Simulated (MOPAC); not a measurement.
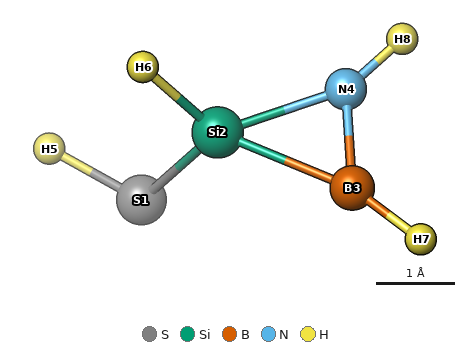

Figure 1. The input geometry (ball-and-stick view, seen at a tilt; atoms are numbered from 1 in the order of the input).

## BSiNH$_{4}$S (charge +1): geometry relaxation (part 1 of 2)

BSiNH$_{4}$S, charge +1, multiplicity 2, computed with PM6-D3, unrestricted, dispersion D3 (MOPAC 23.2.5).

The geometry was optimised with PM6-D3.

**The input (bh4nssi.mop)**
```
DOUBLET UHF CYCLES=300 CHARGE=1 GNORM=0.05 DISP PM6-D3 AUX(PRECISION=6) THREADS=1
BH4NSSi optimise

S     -2.180065 1    -0.546717 1    -0.378014 1
Si    -0.332873 1     0.065327 1     0.462015 1
B      1.311132 1    -0.895034 1    -0.000914 1
N      1.058867 1     0.419559 1    -0.517136 1
H     -3.088966 1     0.253876 1     0.230584 1
H     -0.606196 1     0.960088 1     1.590589 1
H      2.174474 1    -1.686869 1    -0.132020 1
H      1.603208 1     0.988988 1    -1.137611 1
```

Launch command:
```bash
mopac bh4nssi.mop
```

**Output**
```
MOPAC v23.2.5
PM6-D3 CALCULATION RESULTS

 *  PM6-D3     - CORRECT DISPERSION USING D3 METHOD
 *  DOUBLET    - SPIN STATE DEFINED AS A DOUBLET
 *  UHF        - UNRESTRICTED HARTREE-FOCK CALCULATION
 *
 *
 *
 *                 CHARGE ON SYSTEM = +1
 *
 *
 *
 *  THREADS=1  - MULTI-THREADING NOT USED
 *  CYCLES=    - DO A MAXIMUM OF 300 STEPS
 *  GNORM      - EXIT WHEN GRADIENT NORM DROPS BELOW 0.050
 *  AUX        - OUTPUT AUXILIARY INFORMATION
 *  DISP       - PRINT DISPERSION AND HYDROGEN BOND ENERGIES
DOUBLET UHF CYCLES=300 CHARGE=1 GNORM=0.05 DISP PM6-D3 AUX(PRECISION=6) THREADS=1
 BH4NSSi optimise

   ATOM   CHEMICAL          X               Y               Z
  NUMBER   SYMBOL      (ANGSTROMS)     (ANGSTROMS)     (ANGSTROMS)

     1       S         -2.18006500  *  -0.54671700  *  -0.37801400  *
     2      Si         -0.33287300  *   0.06532700  *   0.46201500  *
     3       B          1.31113200  *  -0.89503400  *  -0.00091400  *
     4       N          1.05886700  *   0.41955900  *  -0.51713600  *
     5       H         -3.08896600  *   0.25387600  *   0.23058400  *
     6       H         -0.60619600  *   0.96008800  *   1.59058900  *
     7       H          2.17447400  *  -1.68686900  *  -0.13202000  *
     8       H          1.60320800  *   0.98898800  *  -1.13761100  *

          CARTESIAN COORDINATES

    NO.       ATOM           X           Y           Z

     1         S         -2.1801     -0.5467     -0.3780
     2        Si         -0.3329      0.0653      0.4620
     3         B          1.3111     -0.8950     -0.0009
     4         N          1.0589      0.4196     -0.5171
     5         H         -3.0890      0.2539      0.2306
     6         H         -0.6062      0.9601      1.5906
     7         H          2.1745     -1.6869     -0.1320
     8         H          1.6032      0.9890     -1.1376

           Empirical Formula: H4 N S Si B  =     8 atoms

      MOLECULAR POINT GROUP   :   C1

 DOUBLET STATE CALCULATION

          UHF CALCULATION, NO. OF ALPHA ELECTRONS =   11
                           NO. OF BETA  ELECTRONS =   10

          Geometry optimization using EF

          DIAGONAL MATRIX USED AS START HESSIAN
```

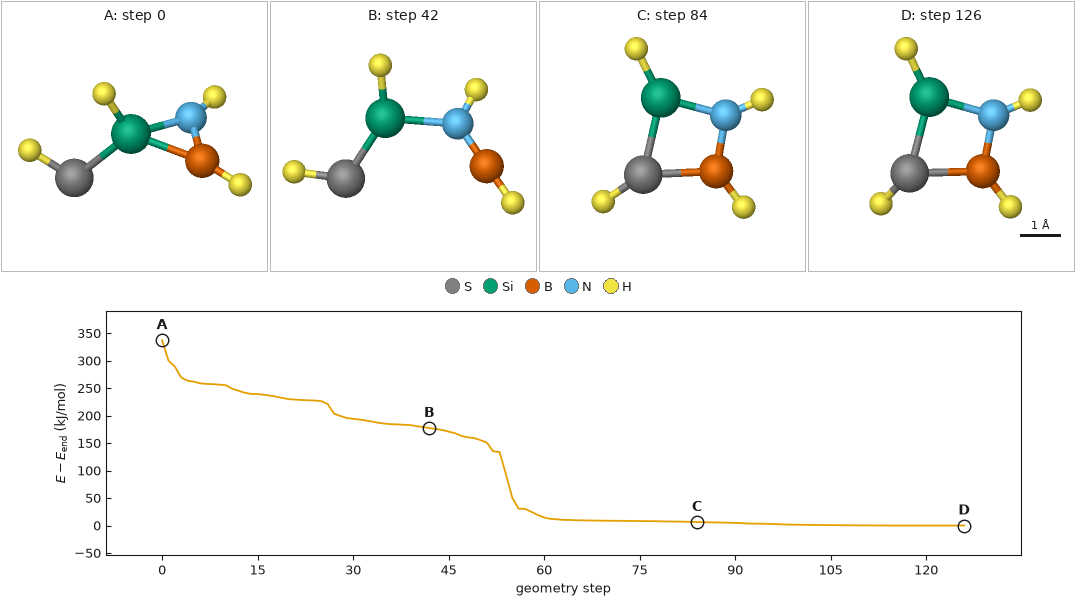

Figure 2. Frames of the relaxation (ball-and-stick view, seen at a tilt) above the curves, on which the letters mark them (steps are counted from 0).

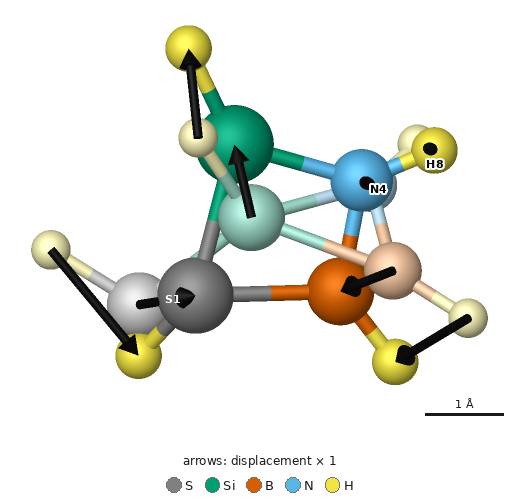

Figure 3. Start (faint) and end (solid) with the displacements as black arrows, at true length (ball-and-stick view, seen at a tilt). The two geometries are laid on each other by the best rigid fit. Over 126 geometry steps the energy falls by 337.4 kJ/mol. Largest force component: 3.7 eV/Å at the start, 0.0011 eV/Å at the end. The largest move after the best rigid fit is that of H5, 1.78 Å. Largest moves by element: H 1.78 Å, S 1.15 Å, B 0.99 Å, Si 0.97 Å, N 0.41 Å. Distances before and after: S1–B3 3.529 → 1.901 Å, Si2–B3 1.959 → 2.391 Å, S1–Si2 2.120 → 2.022 Å, B3–N4 1.435 → 1.474 Å. New bonds form: S1–B3 (3.53 → 1.90 Å). Among the angles that change: Si2–S1–H5 103.6° → 138.5°, S1–Si2–N4 122.2° → 88.0°, S1–Si2–H6 108.6° → 138.6°. (Atoms are counted from 1 in the order of the input.)

```
 CYCLE:     1 TIME:   0.016 TIME LEFT:  2.00D  GRAD.:   144.246 HEAT:  208.8052
 CYCLE:     2 TIME:   0.008 TIME LEFT:  2.00D  GRAD.:   145.124 HEAT:  199.9477
 CYCLE:     3 TIME:   0.012 TIME LEFT:  2.00D  GRAD.:   148.212 HEAT:  197.3189
 CYCLE:     4 TIME:   0.008 TIME LEFT:  2.00D  GRAD.:    66.916 HEAT:  192.5485
 CYCLE:     5 TIME:   0.008 TIME LEFT:  2.00D  GRAD.:    50.642 HEAT:  191.1830
 CYCLE:     6 TIME:   0.004 TIME LEFT:  2.00D  GRAD.:    46.088 HEAT:  190.7220
 CYCLE:     7 TIME:   0.008 TIME LEFT:  2.00D  GRAD.:    24.361 HEAT:  190.0295
 CYCLE:     8 TIME:   0.004 TIME LEFT:  2.00D  GRAD.:     8.463 HEAT:  189.7680
 CYCLE:     9 TIME:   0.008 TIME LEFT:  2.00D  GRAD.:     7.854 HEAT:  189.6592
 CYCLE:    10 TIME:   0.004 TIME LEFT:  2.00D  GRAD.:    10.621 HEAT:  189.4367
[... 107 lines of further cycles ...]
 CYCLE:   118 TIME:   0.004 TIME LEFT:  2.00D  GRAD.:     0.914 HEAT:  128.1583
 CYCLE:   119 TIME:   0.008 TIME LEFT:  2.00D  GRAD.:     0.346 HEAT:  128.1576
 CYCLE:   120 TIME:   0.004 TIME LEFT:  2.00D  GRAD.:     0.128 HEAT:  128.1577
 CYCLE:   121 TIME:   0.008 TIME LEFT:  2.00D  GRAD.:     0.085 HEAT:  128.1577
 CYCLE:   122 TIME:   0.004 TIME LEFT:  2.00D  GRAD.:     0.101 HEAT:  128.1577
 CYCLE:   123 TIME:   0.008 TIME LEFT:  2.00D  GRAD.:     0.074 HEAT:  128.1577
 CYCLE:   124 TIME:   0.008 TIME LEFT:  2.00D  GRAD.:     0.074 HEAT:  128.1576
 CYCLE:   125 TIME:   0.008 TIME LEFT:  2.00D  GRAD.:     0.075 HEAT:  128.1577
 CYCLE:   126 TIME:   0.008 TIME LEFT:  2.00D  GRAD.:     0.052 HEAT:  128.1577
 CYCLE:   127 TIME:   0.008 TIME LEFT:  2.00D  GRAD.:     0.041 HEAT:  128.1577

     GRADIENT =  0.04059 IS LESS THAN CUTOFF =  0.05000

 -------------------------------------------------------------------------------
 DOUBLET UHF CYCLES=300 CHARGE=1 GNORM=0.05 DISP PM6-D3 AUX(PRECISION=6) THREADS=1
 BH4NSSi optimise

     GEOMETRY OPTIMISED USING EIGENVECTOR FOLLOWING (EF).
     SCF FIELD WAS ACHIEVED

                              PM6-D3 CALCULATION

          FINAL HEAT OF FORMATION =        128.15765 KCAL/MOL =     536.21160 KJ/MOL

          TOTAL ENERGY            =     -12254.93242 KCAL/MOL = ELECTRONIC ENERGY + CORE-CORE REPULSION
          ENERGY OF ATOMS         =      12384.64273 KCAL/MOL
                              SUM =        129.71030 KCAL/MOL
          DISPERSION ENERGY       =         -1.06983 KCAL/MOL
          H-BOND ENERGY           =         -0.00127 KCAL/MOL
          MM CORRECTION FOR >N-   =         -0.48155 KCAL/MOL
                              SUM =        128.15765 KCAL/MOL = FINAL HEAT OF FORMATION

          TOTAL ENERGY            =       -531.42417 EV
          ELECTRONIC ENERGY       =      -1597.21550 EV
          CORE-CORE REPULSION     =       1065.79133 EV
          COSMO AREA              =        119.08 SQUARE ANGSTROMS
          COSMO VOLUME            =        111.04 CUBIC ANGSTROMS

          GRADIENT NORM           =          0.04059          =       0.01435 PER ATOM
          IONIZATION POTENTIAL    =         12.594948 EV
          ALPHA SOMO LUMO (EV)    =        -12.701 -5.276
          BETA  SOMO LUMO (EV)    =        -12.595 -5.315
          NO. OF ALPHA ELECTRONS  =         11
          NO. OF BETA  ELECTRONS  =         10
          MOLECULAR WEIGHT        =         88.9938         POINT GROUP:  C1

          MOLECULAR DIMENSIONS (Angstroms)

            Atom       Atom       Distance
            H     7    H     6     4.98695
            H     8    H     5     4.69171
            H     5    S     1     0.56512

          SCF CALCULATIONS        =        140

          WALL-CLOCK TIME         =      1.059 SECONDS
          COMPUTATION TIME        =      0.923 SECONDS

   ATOM   CHEMICAL          X               Y               Z
  NUMBER   SYMBOL      (ANGSTROMS)     (ANGSTROMS)     (ANGSTROMS)

     1       S         -1.39751708  *  -0.84983498  *  -0.12508430  *
     2      Si         -0.53751272  *   0.89950806  *   0.41403898  *
     3       B          0.45232513  *  -1.07422036  *  -0.50238576  *
     4       N          0.99145370  *   0.21160725  *  -0.02543867  *
     5       H         -2.26349424  *  -1.29650929  *  -1.02794693  *
     6       H         -0.88759046  *   2.10395664  *   1.13002357  *
     7       H          0.97759627  *  -2.03219288  *  -0.93951635  *
     8       H          1.98659800  *   0.40898386  *   0.02504804  *

                             CARTESIAN COORDINATES

   1    S       -1.397517084    -0.849834979    -0.125084295
   2   Si       -0.537512723     0.899508061     0.414038978
   3    B        0.452325131    -1.074220358    -0.502385761
   4    N        0.991453699     0.211607251    -0.025438670
   5    H       -2.263494237    -1.296509287    -1.027946933
   6    H       -0.887590462     2.103956639     1.130023565
   7    H        0.977596266    -2.032192878    -0.939516353
   8    H        1.986598003     0.408983861     0.025048040

           Empirical Formula: H4 N S Si B  =     8 atoms

      MOLECULAR POINT GROUP   :   C1

          ALPHA EIGENVALUES
 -36.43181 -33.92589 -22.78080 -21.20718 -18.44419 -17.10193 -16.95054 -16.10138
 -14.48548 -14.07681 -12.70129  -5.27572  -4.59411  -4.19782  -3.46066  -3.36071
  -3.00371  -2.36754  -2.23781  -1.90929  -1.34879  -0.13699   0.06144   1.08644
   1.47327   2.52997  11.36430  11.38182  12.73533  12.89675

           BETA EIGENVALUES
 -36.25929 -33.85339 -22.73453 -21.19301 -18.39793 -16.98354 -16.72025 -15.84696
 -14.05916 -12.59495  -5.31492  -4.61403  -4.19670  -3.46234  -3.39148  -3.08726
  -2.44136  -2.23516  -2.07104  -1.34124  -0.13565   0.01227   1.00710   1.43640
   2.53938  12.84125  12.85880  13.69152  13.77642  15.61476

              NET ATOMIC CHARGES AND DIPOLE CONTRIBUTIONS

  ATOM NO.   TYPE          CHARGE      No. of ELECS.   s-Pop       p-Pop       d-Pop
    1          S          -0.654192        6.6542     1.82102     3.93965     0.89352
    2         Si           1.103494        2.8965     1.10982     1.13518     0.65151
    3          B           0.442819        2.5572     1.03996     1.51722
    4          N          -0.610975        5.6110     1.52856     4.08241
    5          H           0.329609        0.6704     0.67039
    6          H           0.022088        0.9779     0.97791
    7          H           0.083969        0.9160     0.91603
    8          H           0.283187        0.7168     0.71681
 DIPOLE           X         Y         Z       TOTAL
 POINT-CHG.     1.243     3.058    -0.313     3.316
 HYBRID        -0.067    -0.018    -0.285     0.293
 SUM            1.177     3.039    -0.598     3.314

          ATOMIC ORBITAL ELECTRON POPULATIONS

     Atom    s        px        py        pz      x^2-y^2     xz        z^2       yz        xy
    1  S   1.82102   1.23871   1.24624   1.45470   0.01523   0.39404   0.00729   0.19853   0.27843
    2 Si   1.10982   0.32050   0.47047   0.34421   0.18909   0.17671   0.05059   0.08215   0.15298
    3  B   1.03996   0.56975   0.64512   0.30236
    4  N   1.52856   1.22294   1.31543   1.54405
    5  H   0.67039
    6  H   0.97791
    7  H   0.91603
    8  H   0.71681

                    (SZ)    =    0.500000
                    (S**2)  =    0.751870

          ATOMIC ORBITAL SPIN POPULATIONS

    Atom   Total    s     px     py     pz   x^2-y^2  xz     z^2    yz     xy
         Atomic
    1  S  0.9436  0.011  0.023  0.016  0.009  0.012  0.392  0.006  0.198  0.277
    2 Si  0.0264  0.001 -0.002  0.013 -0.004  0.013 -0.002  0.001  0.002  0.004
    3  B -0.0106 -0.002 -0.006 -0.001 -0.001
    4  N  0.0093  0.003  0.002 -0.000  0.006
    5  H  0.0281  0.028
    6  H  0.0024  0.002
    7  H -0.0002 -0.000
    8  H  0.0010  0.001

 *                    *
 * JOB ENDED NORMALLY *
 *                    *

 TOTAL JOB TIME:             1.06 SECONDS

 == MOPAC DONE ==
```

**Trajectory as extended XYZ (Å, eV, eV/Å), 26 of the 127 frames kept, from step=0 to step=126**
```
8
Properties=species:S:1:pos:R:3:forces:R:3 step=0 energy=9.05465
S    -2.1801   -0.5467   -0.3780    1.1463  -0.2815  -0.1120
Si   -0.3329    0.0653    0.4620   -3.7350   2.2591   0.2067
B     1.3111   -0.8950   -0.0009    2.8638   0.3250  -1.8920
N     1.0589    0.4196   -0.5171   -0.5262  -1.9121   1.3326
H    -3.0890    0.2539    0.2306   -0.0081   0.1799   0.3141
H    -0.6062    0.9601    1.5906    0.4126  -0.3331  -0.0323
H     2.1745   -1.6869   -0.1320   -0.2467  -0.4928   0.4238
H     1.6032    0.9890   -1.1376    0.0932   0.2555  -0.2408
8
Properties=species:S:1:pos:R:3:forces:R:3 step=5 energy=8.27049
S    -2.1578   -0.5808   -0.3743    0.2043   0.0556  -0.0565
Si   -0.4409    0.2162    0.4479   -0.7472   0.1852   0.5459
B     1.4587   -0.9459   -0.1382   -0.2212   0.7251   0.0250
N     1.0372    0.3453   -0.4432    0.9995  -0.0689  -0.7028
H    -3.0674    0.2239    0.2469   -0.1180  -0.0042   0.0744
H    -0.5842    0.9621    1.7027    0.0675  -0.1039  -0.2943
H     2.1949   -1.8312   -0.0978    0.2923  -0.5108  -0.0475
H     1.5816    1.0003   -1.0730   -0.4771  -0.2781   0.4557
8
Properties=species:S:1:pos:R:3:forces:R:3 step=10 energy=8.20563
S    -2.1698   -0.5706   -0.3798    0.0003   0.0940  -0.0072
Si   -0.4642    0.2290    0.4468   -0.0993  -0.1686   0.1783
B     1.5280   -0.9385   -0.1453    0.0711   0.0069  -0.1430
N     1.0545    0.3159   -0.4352    0.1884   0.0933  -0.1113
H    -3.0993    0.1698    0.2968   -0.0760  -0.0609  -0.0061
H    -0.5796    1.0206    1.6526   -0.0348   0.1111  -0.0032
H     2.1822   -1.9107   -0.1229   -0.0585   0.0489   0.0393
H     1.5205    1.0363   -1.0175    0.0088  -0.1246   0.0531
8
Properties=species:S:1:pos:R:3:forces:R:3 step=15 energy=8.03789
S    -2.2226   -0.5307   -0.3991   -0.0218   0.0397   0.0860
Si   -0.5207    0.2200    0.4979    0.0002   0.1891   0.2768
B     1.7517   -0.9181   -0.2772   -0.1530  -0.1725   0.0741
N     1.0985    0.2402   -0.3820    0.0027  -0.5170   0.1851
H    -3.2189    0.0250    0.3458   -0.1318  -0.0042  -0.0701
H    -0.5987    1.2963    1.5198   -0.0386  -0.0853  -0.2264
H     2.1262   -2.0039   -0.0523    0.1794   0.1716  -0.1536
H     1.4150    1.0356   -0.9310    0.1629   0.3786  -0.1719
8
Properties=species:S:1:pos:R:3:forces:R:3 step=20 energy=7.94049
S    -2.2017   -0.5444   -0.3693   -0.2127   0.0372   0.1555
Si   -0.5437    0.2722    0.5732   -0.0238   0.1613  -0.0859
B     1.7663   -0.9711   -0.3612   -0.1213   0.1962   0.0684
N     1.0823    0.1773   -0.3195    0.1458  -0.2569   0.0729
H    -3.3692   -0.0221    0.1348    0.3226  -0.0647  -0.1143
H    -0.6634    1.5576    1.3043    0.0405  -0.1067  -0.0799
H     2.3082   -2.0046   -0.3005   -0.0521   0.0916  -0.0855
H     1.4644    1.0322   -0.7802   -0.0990  -0.0580   0.0688
```
